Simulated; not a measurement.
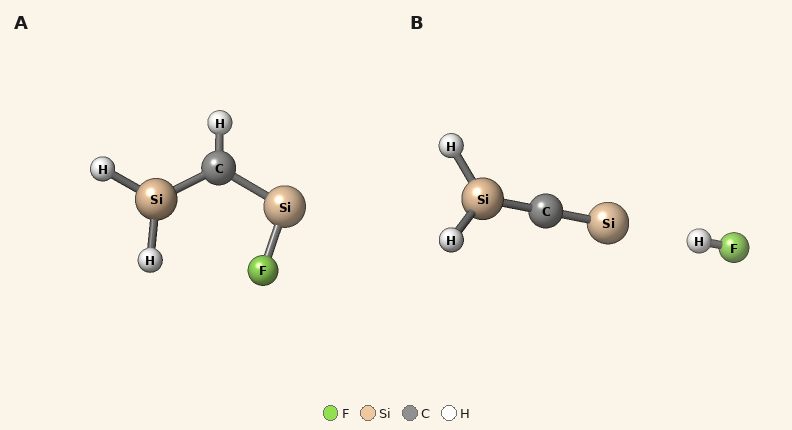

2 stationary structures of one formula. Geometries: PBE0-D4/def2-TZVP. Electronic energies: PBE0-D4/def2-TZVP, without zero-point energy. No frequency run is at hand to confirm each as a minimum. Each is one conformer, not always the lowest.

### Which is lowest in energy, and by how much?

A is lowest (Cs); B lies 2.765 eV above it.

Give E(B) − E(A) in eV at these levels too: r2SCAN-D4/def2-TZVPP; ωB97M-V/def2-TZVPP; PBE-D4/def2-TZVPP; RHF-CCSD(T) (frozen core)/def2-TZVPP; PBE0-D4/def2-TZVPP; B3LYP-D4/def2-TZVPP; PBE0-D4/def2-TZVP.

```csv
level,E(B) − E(A) (eV)
r2SCAN-D4/def2-TZVPP,+2.730
ωB97M-V/def2-TZVPP,+2.818
PBE-D4/def2-TZVPP,+2.587
RHF-CCSD(T) (frozen core)/def2-TZVPP,+2.627
PBE0-D4/def2-TZVPP,+2.722
B3LYP-D4/def2-TZVPP,+2.671
PBE0-D4/def2-TZVP,+2.765
```

Run times: 14 timed runs behind this (inputs of 7 atoms) took 0.65 to 43 s of wall time each (median 1.3 s), on 2 threads of AMD EPYC 9R45. The hosts were shared, and the program was a development build.
